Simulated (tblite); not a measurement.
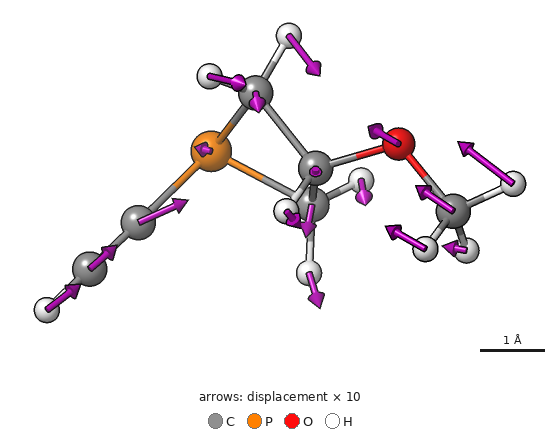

This is a relaxation of C6H9OP. The starting structure is drawn; purple arrows show the displacements, 10 times their true length. The two geometries are superimposed by the best rigid fit.

A ball-and-stick model, seen at a tilt.

The calculation used GFN2-xTB geometry optimisation, gas phase (tblite 0.8.0). 

Question: Describe the change and its energy.

Answer: An H atom moves most after the best rigid fit: 0.12 Å. Largest moves by element: H 0.12 Å, C 0.09 Å, O 0.09 Å, P 0.03 Å. Among the contacts that change: C–P 1.842 → 1.770 Å, C–P 1.830 → 1.881 Å, C–O 1.452 → 1.405 Å, C–C 1.558 → 1.531 Å. Among the angles between lasting bonds that change: C–C–P 178.3° → 173.3°, C–P–C 100.4° → 96.4°, C–C–H 113.8° → 110.1°. Over 37 geometry steps the energy falls by 23.6 kJ/mol. Cost: 0.24 s on 1 thread of Arm Neoverse V1, on a shared host.
